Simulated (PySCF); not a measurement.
## Electronic structure of C$_{4}$H$_{10}$Si (SMILES CC[SiH]1CC1) in real space

The calculation's input:

```
{"job": {"kind": "nmr", "xc": "PBE0", "basis": "pcSseg-1"}, "charge": 0, "multiplicity": 1}
C     -2.294764    -0.314929    -0.277226
C     -1.174342     0.614859     0.177663
Si     0.418288    -0.319153     0.608159
C      1.784882    -0.479180    -0.677883
C      2.078501     0.549388     0.429462
H     -3.198837     0.248754    -0.503528
H     -2.533282    -1.038003     0.500054
H     -2.002622    -0.862905    -1.170093
H     -1.516801     1.179297     1.046953
H     -0.972846     1.345392    -0.607239
H      0.291338    -1.371089     1.608186
H      2.426636    -1.348230    -0.686272
H      1.660214    -0.075858    -1.673402
H      2.894683     0.298436     1.090938
H      2.134539     1.581209     0.112316
```

Run with:

```sh
OMP_NUM_THREADS=1 python probes_run.py task.json out
```

Geometry: GFN2-xTB.

Method: PBE0/pcSseg-1, SCF density, gas phase, non-relativistic in PySCF 2.14.0.

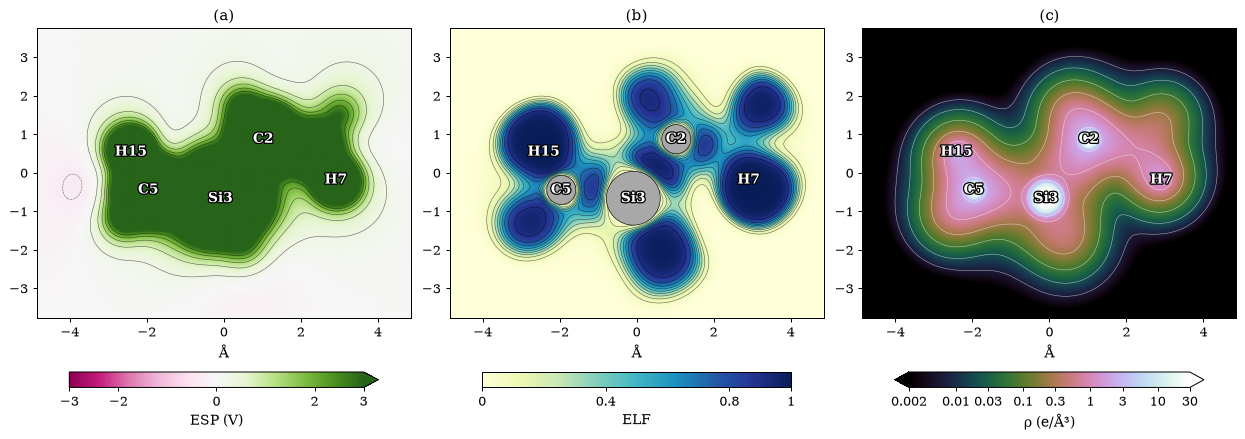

Figure 1. (a) electrostatic potential; (b) ELF; (c) total electron density on the plane of atoms Si3, C5 and H15. Grey discs cover the atomic cores in the ELF map.

Q: Interpret the plot.

A:
- The plane passes through C, Si and H nuclei.
- C–Si (1.88 Å): ρ at the midpoint is about 0.84 e/Å³; the ELF peaks at about 0.85 between the atoms, as expected for a covalent bond.
- C–H (1.08 Å): ρ at the midpoint is about 2 e/Å³; the ELF climbs to about 1 towards the hydrogen, as it does in any bond to H: an ordinary covalent bond to hydrogen.
- In this plane, outside the dense part of the molecule, the potential is most negative (−0.3 V) near H14, which lies off the plane.

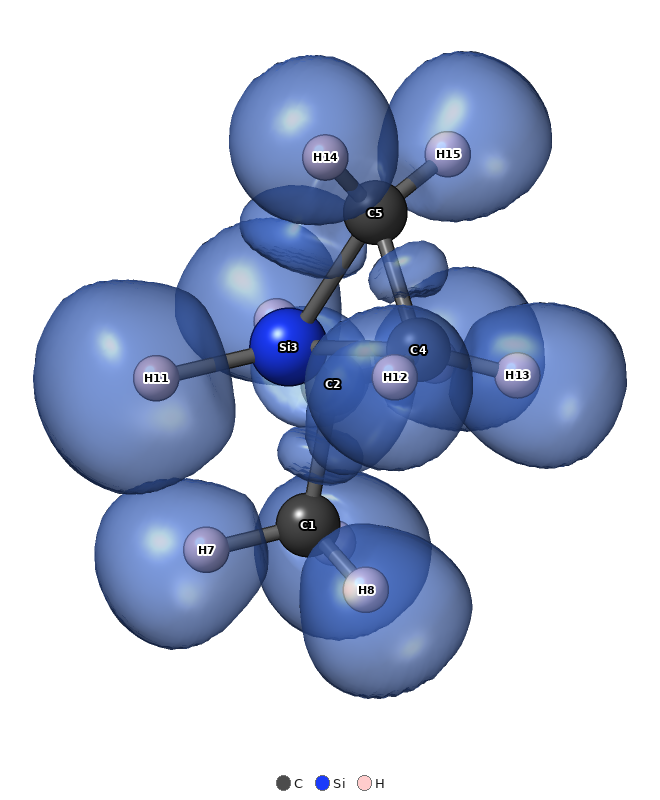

Figure 2. Isosurface of the electron localisation function at 0.8 (blue), seen at an oblique angle. Only the valence region is drawn (cores and ρ < 0.01 e/Å³ removed).

Q: Where are the electrons localised?

A: The surface consists of two regions between bonded C–C atoms (shared pairs), one region between bonded C–Si atoms (shared pairs), ten regions around hydrogen nuclei and two regions on Si in which the atom's valence shell and bonds are merged. Along the contacts the grid gives the following. C–C (1.53 Å): the ELF peaks at about 0.95 between the atoms: a covalent bond.

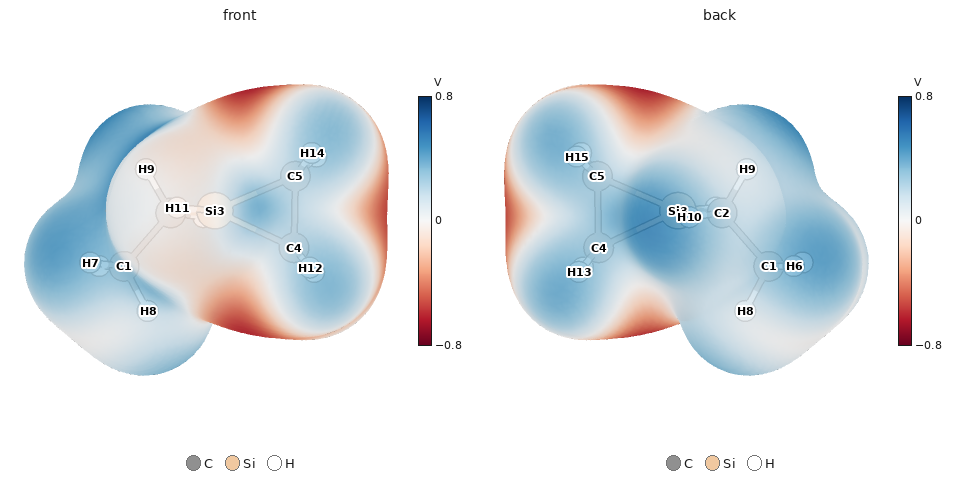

Figure 3. The molecular electrostatic potential painted on the density surface at 0.001 e/bohr³, seen from the front and from behind; the colour scale runs from red (negative) to blue (positive).

Q: Describe the electrostatic potential map.

A: The most negative region (about −0.6 V) lies over C4 and C5, the most positive (about +0.5 V) over Si3, H9 and H10.

Time and hardware: the PBE0/pcSseg-1 NMR shielding run behind this (15 atoms in its input) took 47 s (wall time) on one thread (processor not recorded).
